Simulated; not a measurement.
## SiH7O3F: molecular dynamics (part 1 of 3)

The run: molecular dynamics of SiH7O3F. Method and program: RKS B3LYP/def2-SVP.

It belongs to a series of runs on one base structure; here: dynamics from the highest image of the converged band. Figures and captions count atoms from 1; the log counts them from 0 in places.

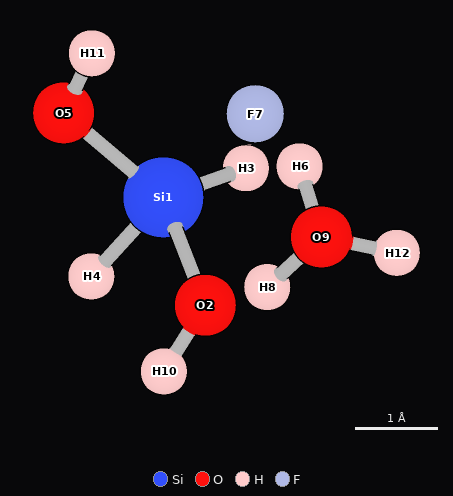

Figure 1. The starting structure (ball-and-stick view, seen at a tilt; atoms are numbered from 1 in the order of the input). Bond lengths as drawn: H–O 0.97 to 1.15 Å, H–Si 1.49 to 1.51 Å and O–Si 1.67 to 1.80 Å.

### Input file
```yaml
crystal:
  periodic: [false, false, false]
  atoms:
    - { symbol: Si, position_ang: [-1.057563, 0.256176, -0.590368] }
    - { symbol: O, position_ang: [-0.442692, -0.686414, 0.812057] }
    - { symbol: H, position_ang: [-1.011662, -0.482077, -1.880702] }
    - { symbol: H, position_ang: [-2.478342, 0.007263, -0.136804] }
    - { symbol: O, position_ang: [-1.124477, 1.922843, -0.498009] }
    - { symbol: H, position_ang: [1.661783, -0.032562, 0.021784] }
    - { symbol: F, position_ang: [0.85031, 0.498627, -0.869368] }
    - { symbol: H, position_ang: [0.805193, -0.78594, 1.052318] }
    - { symbol: O, position_ang: [1.928289, -0.638466, 0.876891] }
    - { symbol: H, position_ang: [-1.136032, -0.915175, 1.444097] }
    - { symbol: H, position_ang: [-0.280195, 2.320425, -0.748876] }
    - { symbol: H, position_ang: [2.285387, -1.4646, 0.51708] }
basis:
  gaussian: { orbitals: def2-SVP }
hamiltonian:
  xc: b3lyp
md:
  timestep: 0.5
  n_steps: 200
  ensemble: nve
  temperature: 100.0
  initial_velocities: maxwell_boltzmann
  seed: 8557
```

Launch command:
```bash
dft run input.yaml --threads 2 --pin off --max-ram 3072MiB --backend cpu --events-out ev --progress --plain --runs-dir out
```

### Output
```
Engine: dft, aarch64-unknown-linux-gnu
Functional definition: B3LYP
  parameter a0 = 0.2
  parameter ax = 0.72
  parameter ac = 0.81
  exchange = (1 - a0 - ax)*slater_x + ax*b88_x + a0*exact_x
  correlation = (1 - ac)*vwn_rpa_c + ac*lyp_c
1122 factors; integrals over basis functions are off by at most 4.0e-4 eV
mean field evaluation 1: about -16833.3025 eV, gradient 7.7e1 eV
mean field evaluation 2: about -16820.6710 eV, gradient 1.1e2 eV
mean field evaluation 4: about -16843.1273 eV, gradient 4.6e0 eV
mean field evaluation 8: about -16843.1716 eV, gradient 7.4e-2 eV
mean field -16843.17156359 eV, -618.9751382500 hartree, gradient 4.2e-5 eV, S^2 0.000000; 0 other end points of the search recorded, 0 dependent functions left out
the calculation of the forces begins
reference -16843.17180878 eV, -618.9751472607 hartree; 27, 27 occupied and 82, 82 virtual orbitals, 1122 factors
md step     0: t =     0.00 fs  T =   100.0 K  F+E_penalty+E_count = -16843.17156359 eV  E_kin = 0.129260 eV  conserved = -16843.04230359 eV  (25 SCF iters)
these checks for a lower state are left out or cut short: starts, cluster_reference, orbital_swaps, neighbouring_geometries, increment
1122 factors; integrals over basis functions are off by at most 4.1e-4 eV
mean field evaluation 16: about -16843.1556 eV, gradient 9.4e-1 eV
mean field -16843.16863622 eV, -618.9750306714 hartree, gradient 5.8e-6 eV, S^2 0.000000; 0 other end points of the search recorded, 0 dependent functions left out
the calculation of the forces begins
reference -16843.16888142 eV, -618.9750396823 hartree; 27, 27 occupied and 82, 82 virtual orbitals, 1122 factors
md step     1: t =     0.50 fs  T =    97.8 K  F+E_penalty+E_count = -16843.16863622 eV  E_kin = 0.126389 eV  conserved = -16843.04224693 eV  (30 SCF iters)
[... from here on the SCF iterations and repeated set-up lines of each step are left out, up to the last step ...]
md step     2: t =     1.00 fs  T =    91.8 K  F+E_penalty+E_count = -16843.16079097 eV  E_kin = 0.118681 eV  conserved = -16843.04210979 eV  (29 SCF iters)
md step     3: t =     1.50 fs  T =    83.7 K  F+E_penalty+E_count = -16843.15017039 eV  E_kin = 0.108219 eV  conserved = -16843.04195117 eV  (27 SCF iters)
md step     4: t =     2.00 fs  T =    75.4 K  F+E_penalty+E_count = -16843.13926738 eV  E_kin = 0.097437 eV  conserved = -16843.04183042 eV  (27 SCF iters)
md step     5: t =     2.50 fs  T =    68.2 K  F+E_penalty+E_count = -16843.12999520 eV  E_kin = 0.088211 eV  conserved = -16843.04178457 eV  (27 SCF iters)
md step     6: t =     3.00 fs  T =    62.9 K  F+E_penalty+E_count = -16843.12310424 eV  E_kin = 0.081289 eV  conserved = -16843.04181567 eV  (27 SCF iters)
md step     7: t =     3.50 fs  T =    59.0 K  F+E_penalty+E_count = -16843.11813093 eV  E_kin = 0.076235 eV  conserved = -16843.04189562 eV  (27 SCF iters)
md step     8: t =     4.00 fs  T =    55.6 K  F+E_penalty+E_count = -16843.11385218 eV  E_kin = 0.071878 eV  conserved = -16843.04197456 eV  (27 SCF iters)
md step     9: t =     4.50 fs  T =    51.9 K  F+E_penalty+E_count = -16843.10906952 eV  E_kin = 0.067067 eV  conserved = -16843.04200204 eV  (27 SCF iters)
md step    10: t =     5.00 fs  T =    47.5 K  F+E_penalty+E_count = -16843.10339430 eV  E_kin = 0.061443 eV  conserved = -16843.04195123 eV  (27 SCF iters)
md step    11: t =     5.50 fs  T =    43.2 K  F+E_penalty+E_count = -16843.09764655 eV  E_kin = 0.055807 eV  conserved = -16843.04183908 eV  (27 SCF iters)
md step    12: t =     6.00 fs  T =    40.1 K  F+E_penalty+E_count = -16843.09356457 eV  E_kin = 0.051836 eV  conserved = -16843.04172890 eV  (23 SCF iters)
md step    13: t =     6.50 fs  T =    39.6 K  F+E_penalty+E_count = -16843.09283780 eV  E_kin = 0.051143 eV  conserved = -16843.04169490 eV  (23 SCF iters)
md step    14: t =     7.00 fs  T =    41.9 K  F+E_penalty+E_count = -16843.09597523 eV  E_kin = 0.054201 eV  conserved = -16843.04177389 eV  (23 SCF iters)
md step    15: t =     7.50 fs  T =    46.3 K  F+E_penalty+E_count = -16843.10175643 eV  E_kin = 0.059822 eV  conserved = -16843.04193445 eV  (26 SCF iters)
md step    16: t =     8.00 fs  T =    50.8 K  F+E_penalty+E_count = -16843.10770722 eV  E_kin = 0.065611 eV  conserved = -16843.04209640 eV  (27 SCF iters)
md step    17: t =     8.50 fs  T =    53.5 K  F+E_penalty+E_count = -16843.11132004 eV  E_kin = 0.069139 eV  conserved = -16843.04218113 eV  (26 SCF iters)
md step    18: t =     9.00 fs  T =    53.5 K  F+E_penalty+E_count = -16843.11125800 eV  E_kin = 0.069103 eV  conserved = -16843.04215507 eV  (26 SCF iters)
md step    19: t =     9.50 fs  T =    50.9 K  F+E_penalty+E_count = -16843.10788734 eV  E_kin = 0.065847 eV  conserved = -16843.04204057 eV  (29 SCF iters)
md step    20: t =    10.00 fs  T =    47.2 K  F+E_penalty+E_count = -16843.10296591 eV  E_kin = 0.061072 eV  conserved = -16843.04189407 eV  (30 SCF iters)
md step    21: t =    10.50 fs  T =    44.1 K  F+E_penalty+E_count = -16843.09876582 eV  E_kin = 0.056986 eV  conserved = -16843.04178007 eV  (30 SCF iters)
md step    22: t =    11.00 fs  T =    42.8 K  F+E_penalty+E_count = -16843.09706399 eV  E_kin = 0.055319 eV  conserved = -16843.04174473 eV  (29 SCF iters)
md step    23: t =    11.50 fs  T =    43.8 K  F+E_penalty+E_count = -16843.09841236 eV  E_kin = 0.056612 eV  conserved = -16843.04180031 eV  (30 SCF iters)
md step    24: t =    12.00 fs  T =    46.4 K  F+E_penalty+E_count = -16843.10194251 eV  E_kin = 0.060021 eV  conserved = -16843.04192168 eV  (29 SCF iters)
md step    25: t =    12.50 fs  T =    49.3 K  F+E_penalty+E_count = -16843.10576335 eV  E_kin = 0.063708 eV  conserved = -16843.04205516 eV  (30 SCF iters)
md step    26: t =    13.00 fs  T =    50.8 K  F+E_penalty+E_count = -16843.10780703 eV  E_kin = 0.065669 eV  conserved = -16843.04213836 eV  (29 SCF iters)
md step    27: t =    13.50 fs  T =    50.0 K  F+E_penalty+E_count = -16843.10680288 eV  E_kin = 0.064676 eV  conserved = -16843.04212713 eV  (30 SCF iters)
md step    28: t =    14.00 fs  T =    47.1 K  F+E_penalty+E_count = -16843.10295060 eV  E_kin = 0.060930 eV  conserved = -16843.04202089 eV  (29 SCF iters)
md step    29: t =    14.50 fs  T =    43.3 K  F+E_penalty+E_count = -16843.09790022 eV  E_kin = 0.056027 eV  conserved = -16843.04187325 eV  (26 SCF iters)
md step    30: t =    15.00 fs  T =    40.3 K  F+E_penalty+E_count = -16843.09391878 eV  E_kin = 0.052151 eV  conserved = -16843.04176730 eV  (27 SCF iters)
md step    31: t =    15.50 fs  T =    39.4 K  F+E_penalty+E_count = -16843.09263022 eV  E_kin = 0.050868 eV  conserved = -16843.04176249 eV  (27 SCF iters)
md step    32: t =    16.00 fs  T =    40.4 K  F+E_penalty+E_count = -16843.09410702 eV  E_kin = 0.052252 eV  conserved = -16843.04185541 eV  (26 SCF iters)
md step    33: t =    16.50 fs  T =    42.5 K  F+E_penalty+E_count = -16843.09692516 eV  E_kin = 0.054944 eV  conserved = -16843.04198154 eV  (27 SCF iters)
md step    34: t =    17.00 fs  T =    44.2 K  F+E_penalty+E_count = -16843.09913468 eV  E_kin = 0.057071 eV  conserved = -16843.04206329 eV  (27 SCF iters)
md step    35: t =    17.50 fs  T =    44.4 K  F+E_penalty+E_count = -16843.09945612 eV  E_kin = 0.057401 eV  conserved = -16843.04205486 eV  (27 SCF iters)
md step    36: t =    18.00 fs  T =    43.3 K  F+E_penalty+E_count = -16843.09798498 eV  E_kin = 0.056020 eV  conserved = -16843.04196464 eV  (27 SCF iters)
md step    37: t =    18.50 fs  T =    42.0 K  F+E_penalty+E_count = -16843.09609108 eV  E_kin = 0.054251 eV  conserved = -16843.04183991 eV  (25 SCF iters)
md step    38: t =    19.00 fs  T =    41.7 K  F+E_penalty+E_count = -16843.09569654 eV  E_kin = 0.053956 eV  conserved = -16843.04174089 eV  (26 SCF iters)
md step    39: t =    19.50 fs  T =    43.8 K  F+E_penalty+E_count = -16843.09833509 eV  E_kin = 0.056620 eV  conserved = -16843.04171503 eV  (27 SCF iters)
md step    40: t =    20.00 fs  T =    48.4 K  F+E_penalty+E_count = -16843.10440354 eV  E_kin = 0.062624 eV  conserved = -16843.04177933 eV  (27 SCF iters)
md step    41: t =    20.50 fs  T =    54.9 K  F+E_penalty+E_count = -16843.11289413 eV  E_kin = 0.070981 eV  conserved = -16843.04191361 eV  (27 SCF iters)
md step    42: t =    21.00 fs  T =    61.6 K  F+E_penalty+E_count = -16843.12171454 eV  E_kin = 0.079648 eV  conserved = -16843.04206605 eV  (26 SCF iters)
md step    43: t =    21.50 fs  T =    66.8 K  F+E_penalty+E_count = -16843.12849883 eV  E_kin = 0.086325 eV  conserved = -16843.04217380 eV  (26 SCF iters)
md step    44: t =    22.00 fs  T =    69.2 K  F+E_penalty+E_count = -16843.13160282 eV  E_kin = 0.089416 eV  conserved = -16843.04218671 eV  (26 SCF iters)
md step    45: t =    22.50 fs  T =    68.7 K  F+E_penalty+E_count = -16843.13086217 eV  E_kin = 0.088764 eV  conserved = -16843.04209786 eV  (26 SCF iters)
md step    46: t =    23.00 fs  T =    66.3 K  F+E_penalty+E_count = -16843.12767771 eV  E_kin = 0.085723 eV  conserved = -16843.04195439 eV  (26 SCF iters)
md step    47: t =    23.50 fs  T =    63.8 K  F+E_penalty+E_count = -16843.12427049 eV  E_kin = 0.082433 eV  conserved = -16843.04183789 eV  (27 SCF iters)
md step    48: t =    24.00 fs  T =    62.4 K  F+E_penalty+E_count = -16843.12243706 eV  E_kin = 0.080623 eV  conserved = -16843.04181370 eV  (26 SCF iters)
md step    49: t =    24.50 fs  T =    62.4 K  F+E_penalty+E_count = -16843.12256282 eV  E_kin = 0.080677 eV  conserved = -16843.04188538 eV  (26 SCF iters)
md step    50: t =    25.00 fs  T =    63.1 K  F+E_penalty+E_count = -16843.12355711 eV  E_kin = 0.081561 eV  conserved = -16843.04199644 eV  (26 SCF iters)
md step    51: t =    25.50 fs  T =    63.2 K  F+E_penalty+E_count = -16843.12371399 eV  E_kin = 0.081644 eV  conserved = -16843.04207040 eV  (26 SCF iters)
md step    52: t =    26.00 fs  T =    61.7 K  F+E_penalty+E_count = -16843.12187737 eV  E_kin = 0.079817 eV  conserved = -16843.04206050 eV  (26 SCF iters)
md step    53: t =    26.50 fs  T =    59.0 K  F+E_penalty+E_count = -16843.11817577 eV  E_kin = 0.076206 eV  conserved = -16843.04196940 eV  (26 SCF iters)
md step    54: t =    27.00 fs  T =    55.8 K  F+E_penalty+E_count = -16843.11400329 eV  E_kin = 0.072164 eV  conserved = -16843.04183887 eV  (26 SCF iters)
md step    55: t =    27.50 fs  T =    53.9 K  F+E_penalty+E_count = -16843.11138343 eV  E_kin = 0.069658 eV  conserved = -16843.04172527 eV  (26 SCF iters)
md step    56: t =    28.00 fs  T =    54.5 K  F+E_penalty+E_count = -16843.11208513 eV  E_kin = 0.070408 eV  conserved = -16843.04167666 eV  (23 SCF iters)
md step    57: t =    28.50 fs  T =    58.1 K  F+E_penalty+E_count = -16843.11686499 eV  E_kin = 0.075150 eV  conserved = -16843.04171521 eV  (26 SCF iters)
md step    58: t =    29.00 fs  T =    64.4 K  F+E_penalty+E_count = -16843.12511483 eV  E_kin = 0.083285 eV  conserved = -16843.04182960 eV  (26 SCF iters)
md step    59: t =    29.50 fs  T =    72.0 K  F+E_penalty+E_count = -16843.13504531 eV  E_kin = 0.093068 eV  conserved = -16843.04197728 eV  (26 SCF iters)
md step    60: t =    30.00 fs  T =    79.1 K  F+E_penalty+E_count = -16843.14436292 eV  E_kin = 0.102264 eV  conserved = -16843.04209875 eV  (25 SCF iters)
md step    61: t =    30.50 fs  T =    84.4 K  F+E_penalty+E_count = -16843.15120591 eV  E_kin = 0.109064 eV  conserved = -16843.04214190 eV  (24 SCF iters)
md step    62: t =    31.00 fs  T =    87.3 K  F+E_penalty+E_count = -16843.15494968 eV  E_kin = 0.112859 eV  conserved = -16843.04209029 eV  (25 SCF iters)
md step    63: t =    31.50 fs  T =    88.6 K  F+E_penalty+E_count = -16843.15645253 eV  E_kin = 0.114476 eV  conserved = -16843.04197664 eV  (25 SCF iters)
md step    64: t =    32.00 fs  T =    89.5 K  F+E_penalty+E_count = -16843.15752493 eV  E_kin = 0.115651 eV  conserved = -16843.04187398 eV  (25 SCF iters)
md step    65: t =    32.50 fs  T =    91.3 K  F+E_penalty+E_count = -16843.15982771 eV  E_kin = 0.117982 eV  conserved = -16843.04184560 eV  (26 SCF iters)
md step    66: t =    33.00 fs  T =    94.4 K  F+E_penalty+E_count = -16843.16389276 eV  E_kin = 0.121989 eV  conserved = -16843.04190383 eV  (26 SCF iters)
md step    67: t =    33.50 fs  T =    98.2 K  F+E_penalty+E_count = -16843.16893281 eV  E_kin = 0.126934 eV  conserved = -16843.04199923 eV  (26 SCF iters)
md step    68: t =    34.00 fs  T =   101.7 K  F+E_penalty+E_count = -16843.17356996 eV  E_kin = 0.131510 eV  conserved = -16843.04205998 eV  (26 SCF iters)
md step    69: t =    34.50 fs  T =   104.3 K  F+E_penalty+E_count = -16843.17691132 eV  E_kin = 0.134868 eV  conserved = -16843.04204333 eV  (26 SCF iters)
md step    70: t =    35.00 fs  T =   106.2 K  F+E_penalty+E_count = -16843.17921112 eV  E_kin = 0.137252 eV  conserved = -16843.04195915 eV  (26 SCF iters)
md step    71: t =    35.50 fs  T =   108.2 K  F+E_penalty+E_count = -16843.18174917 eV  E_kin = 0.139893 eV  conserved = -16843.04185605 eV  (26 SCF iters)
md step    72: t =    36.00 fs  T =   111.6 K  F+E_penalty+E_count = -16843.18610367 eV  E_kin = 0.144313 eV  conserved = -16843.04179094 eV  (25 SCF iters)
md step    73: t =    36.50 fs  T =   117.2 K  F+E_penalty+E_count = -16843.19327750 eV  E_kin = 0.151474 eV  conserved = -16843.04180351 eV  (26 SCF iters)
md step    74: t =    37.00 fs  T =   124.7 K  F+E_penalty+E_count = -16843.20308939 eV  E_kin = 0.161189 eV  conserved = -16843.04190011 eV  (25 SCF iters)
md step    75: t =    37.50 fs  T =   133.1 K  F+E_penalty+E_count = -16843.21405742 eV  E_kin = 0.172002 eV  conserved = -16843.04205572 eV  (24 SCF iters)
md step    76: t =    38.00 fs  T =   140.5 K  F+E_penalty+E_count = -16843.22379397 eV  E_kin = 0.181574 eV  conserved = -16843.04221967 eV  (24 SCF iters)
md step    77: t =    38.50 fs  T =   145.0 K  F+E_penalty+E_count = -16843.22981403 eV  E_kin = 0.187485 eV  conserved = -16843.04232934 eV  (24 SCF iters)
md step    78: t =    39.00 fs  T =   145.6 K  F+E_penalty+E_count = -16843.23053045 eV  E_kin = 0.188201 eV  conserved = -16843.04232951 eV  (26 SCF iters)
md step    79: t =    39.50 fs  T =   142.3 K  F+E_penalty+E_count = -16843.22609290 eV  E_kin = 0.183892 eV  conserved = -16843.04220132 eV  (25 SCF iters)
md step    80: t =    40.00 fs  T =   136.7 K  F+E_penalty+E_count = -16843.21864775 eV  E_kin = 0.176666 eV  conserved = -16843.04198206 eV  (25 SCF iters)
md step    81: t =    40.50 fs  T =   131.5 K  F+E_penalty+E_count = -16843.21173142 eV  E_kin = 0.169973 eV  conserved = -16843.04175814 eV  (26 SCF iters)
md step    82: t =    41.00 fs  T =   129.4 K  F+E_penalty+E_count = -16843.20890996 eV  E_kin = 0.167282 eV  conserved = -16843.04162777 eV  (25 SCF iters)
md step    83: t =    41.50 fs  T =   132.0 K  F+E_penalty+E_count = -16843.21226641 eV  E_kin = 0.170619 eV  conserved = -16843.04164705 eV  (25 SCF iters)
md step    84: t =    42.00 fs  T =   139.1 K  F+E_penalty+E_count = -16843.22154314 eV  E_kin = 0.179742 eV  conserved = -16843.04180080 eV  (26 SCF iters)
md step    85: t =    42.50 fs  T =   148.8 K  F+E_penalty+E_count = -16843.23438320 eV  E_kin = 0.192368 eV  conserved = -16843.04201530 eV  (25 SCF iters)
md step    86: t =    43.00 fs  T =   158.8 K  F+E_penalty+E_count = -16843.24747428 eV  E_kin = 0.205275 eV  conserved = -16843.04219970 eV  (26 SCF iters)
md step    87: t =    43.50 fs  T =   166.9 K  F+E_penalty+E_count = -16843.25797699 eV  E_kin = 0.215694 eV  conserved = -16843.04228326 eV  (26 SCF iters)
md step    88: t =    44.00 fs  T =   172.1 K  F+E_penalty+E_count = -16843.26463524 eV  E_kin = 0.222396 eV  conserved = -16843.04223886 eV  (26 SCF iters)
md step    89: t =    44.50 fs  T =   174.9 K  F+E_penalty+E_count = -16843.26817744 eV  E_kin = 0.226082 eV  conserved = -16843.04209564 eV  (26 SCF iters)
md step    90: t =    45.00 fs  T =   177.1 K  F+E_penalty+E_count = -16843.27083829 eV  E_kin = 0.228907 eV  conserved = -16843.04193164 eV  (26 SCF iters)
md step    91: t =    45.50 fs  T =   180.5 K  F+E_penalty+E_count = -16843.27513210 eV  E_kin = 0.233290 eV  conserved = -16843.04184199 eV  (26 SCF iters)
md step    92: t =    46.00 fs  T =   186.1 K  F+E_penalty+E_count = -16843.28239718 eV  E_kin = 0.240511 eV  conserved = -16843.04188661 eV  (26 SCF iters)
md step    93: t =    46.50 fs  T =   193.3 K  F+E_penalty+E_count = -16843.29190110 eV  E_kin = 0.249851 eV  conserved = -16843.04204960 eV  (25 SCF iters)
md step    94: t =    47.00 fs  T =   200.3 K  F+E_penalty+E_count = -16843.30109964 eV  E_kin = 0.258856 eV  conserved = -16843.04224355 eV  (26 SCF iters)
md step    95: t =    47.50 fs  T =   204.7 K  F+E_penalty+E_count = -16843.30698351 eV  E_kin = 0.264626 eV  conserved = -16843.04235757 eV  (26 SCF iters)
md step    96: t =    48.00 fs  T =   205.4 K  F+E_penalty+E_count = -16843.30777892 eV  E_kin = 0.265459 eV  conserved = -16843.04231954 eV  (26 SCF iters)
md step    97: t =    48.50 fs  T =   202.6 K  F+E_penalty+E_count = -16843.30404795 eV  E_kin = 0.261911 eV  conserved = -16843.04213661 eV  (25 SCF iters)
md step    98: t =    49.00 fs  T =   198.6 K  F+E_penalty+E_count = -16843.29857201 eV  E_kin = 0.256679 eV  conserved = -16843.04189342 eV  (25 SCF iters)
md step    99: t =    49.50 fs  T =   196.0 K  F+E_penalty+E_count = -16843.29507428 eV  E_kin = 0.253373 eV  conserved = -16843.04170163 eV  (26 SCF iters)
md step   100: t =    50.00 fs  T =   197.2 K  F+E_penalty+E_count = -16843.29651608 eV  E_kin = 0.254880 eV  conserved = -16843.04163656 eV  (25 SCF iters)
md step   101: t =    50.50 fs  T =   202.9 K  F+E_penalty+E_count = -16843.30392860 eV  E_kin = 0.262227 eV  conserved = -16843.04170174 eV  (26 SCF iters)
md step   102: t =    51.00 fs  T =   212.4 K  F+E_penalty+E_count = -16843.31633050 eV  E_kin = 0.274488 eV  conserved = -16843.04184256 eV  (26 SCF iters)
md step   103: t =    51.50 fs  T =   224.0 K  F+E_penalty+E_count = -16843.33153097 eV  E_kin = 0.289537 eV  conserved = -16843.04199392 eV  (26 SCF iters)
md step   104: t =    52.00 fs  T =   236.0 K  F+E_penalty+E_count = -16843.34713528 eV  E_kin = 0.305019 eV  conserved = -16843.04211643 eV  (26 SCF iters)
md step   105: t =    52.50 fs  T =   246.8 K  F+E_penalty+E_count = -16843.36119358 eV  E_kin = 0.318991 eV  conserved = -16843.04220217 eV  (25 SCF iters)
```

Timing: the B3LYP/def2-SVP dynamics run behind this (12 atoms in its input) took 8.5 min (wall time) on 2 threads of Arm Neoverse V1, with a peak memory of 0.23 GiB. The host was shared, and the program was a development build.
